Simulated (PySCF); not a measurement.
# Core-level calculation of C₂H₁₄FNSi₅

System: C₂H₁₄FNSi₅, SMILES FC[Si]([SiH3])([SiH3])[SiH3].N#C[SiH3].
Method: delta-SCF UKS SCAN, pcX-2 on the ionised atom, pcseg-1 elsewhere, spin-free X2C (PySCF 2.14.0).

Figures and captions count atoms from 1; the log counts them from 0 in places.

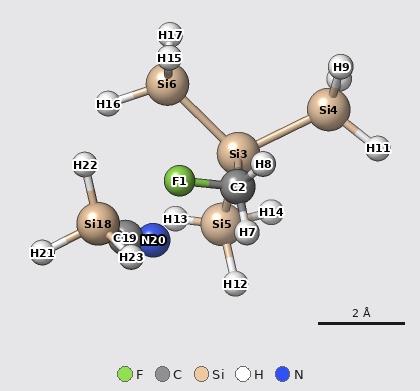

Fig. 1: The input geometry (ball-and-stick view, seen at a tilt; atoms are numbered from 1 in the order of the input). Bond lengths as drawn: C–F 1.45 Å, C–H 1.10 Å, C–N 1.16 Å, C–Si 1.89 to 2.00 Å, H–Si 1.44 to 1.50 Å and Si–Si 2.35 to 2.37 Å.

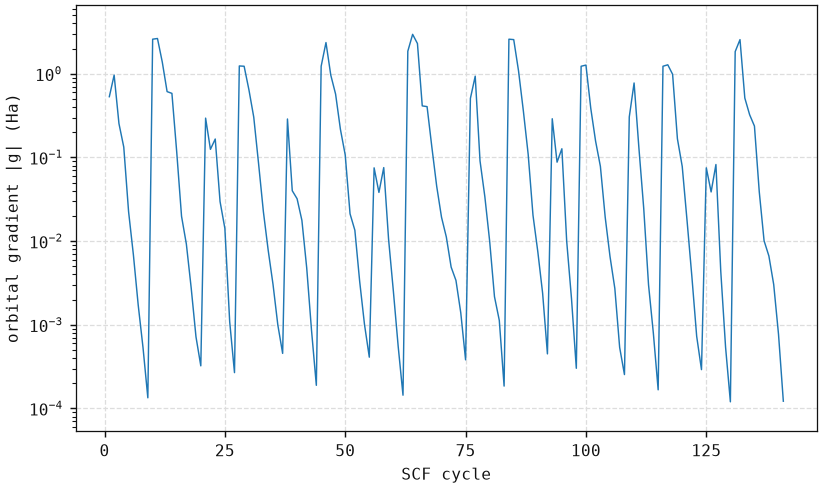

Fig. 2: Convergence of the self-consistent field: orbital gradient |g| against the SCF cycle. All cycles printed in the log are drawn one after another.

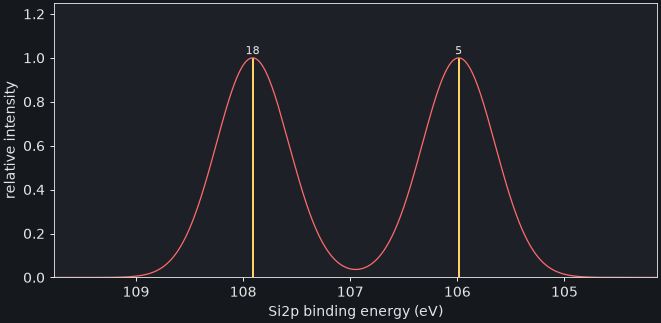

Fig. 3: Si2p binding energies by ΔSCF of the atoms computed, labelled by atom number, with a Gaussian envelope of 0.8 eV full width. They run from 105.99 eV (atom 5) to 107.91 eV (atom 18).

The input that produced these results follows, with the program's output.

Input
```
{"job": {"kind": "xps", "holes": 4}, "charge": 0, "multiplicity": 1, "parts": [{"atoms": "0-16", "charge": 0, "multiplicity": 1}, {"atoms": "17-22", "charge": 0, "multiplicity": 1}]}
F      0.447847    -2.805694     0.788345
C     -0.537829    -2.066677     0.031478
Si    -0.286887    -0.145161     0.510794
Si    -0.710431     0.976349    -1.509728
Si    -1.693710     0.512480     2.301667
Si     2.028469    -0.241566     0.894302
H     -1.486326    -2.551261     0.290901
H     -0.316016    -2.339934    -1.008296
H      0.119201     0.566791    -2.645881
H     -0.518173     2.424690    -1.447137
H     -2.073320     0.831933    -2.026294
H     -2.909177    -0.252139     2.539789
H     -1.134159     1.086903     3.513711
H     -2.304514     1.752642     1.720168
H      2.744666    -1.129894    -0.021334
H      2.439078    -0.691592     2.225502
H      2.733435     1.033390     0.746880
Si     0.766011    -3.829685     2.655507
C     -0.190581    -2.263837     3.111707
N     -0.795759    -1.271416     3.083426
H      0.977846    -4.423441     3.981473
H      2.095226    -3.576376     2.157127
H     -0.115671    -4.751711     1.979091
```

The first line tells a small driver script what to run in PySCF; the rest is the geometry in Å.

Command:
```bash
OMP_NUM_THREADS=1 python <driver script> task.json out
```

Output
```
ground state, core basis on atom 0 (F), 247 functions
  cycle   1  E = -1689.30215481  |g| = 5.32e-01
  cycle   2  E = -1689.19256188  |g| = 9.63e-01
  cycle   3  E = -1689.34154397  |g| = 2.54e-01
  cycle   4  E = -1689.35330063  |g| = 1.33e-01
  cycle   5  E = -1689.35691233  |g| = 2.25e-02
  cycle   6  E = -1689.35703905  |g| = 6.85e-03
  cycle   7  E = -1689.35705397  |g| = 1.72e-03
  cycle   8  E = -1689.35705513  |g| = 5.32e-04
  cycle   9  E = -1689.35705394  |g| = 1.34e-04
  E(ground) = -1689.52102020 Eh
hole in F 1s of atom 0
  cycle   1  E = -1662.96552543  |g| = 2.59e+00
[... 121 cycles left out ...]
  cycle   2  E = -366.86210142  |g| = 2.56e+00
  cycle   3  E = -369.59063073  |g| = 5.13e-01
  cycle   4  E = -369.69089210  |g| = 3.24e-01
  cycle   5  E = -369.75017801  |g| = 2.37e-01
  cycle   6  E = -369.77350211  |g| = 3.89e-02
  cycle   7  E = -369.77441388  |g| = 1.01e-02
  cycle   8  E = -369.77459561  |g| = 6.64e-03
  cycle   9  E = -369.77467412  |g| = 3.03e-03
  cycle  10  E = -369.77468586  |g| = 7.69e-04
  cycle  11  E = -369.77468665  |g| = 1.22e-04
  E(ion) = -369.80621856 Eh   <S^2> = 0.8263   hole on atom = 1.000   binding energy = 405.580 eV
```

Results in brief

- outcome: converged
- hardware: 1 CPU thread, shared host
- wall time: 3 min
- peak memory: 1.1 GiB

Hardware: one thread of Intel Xeon Platinum 8488C. The machine was shared with other jobs.
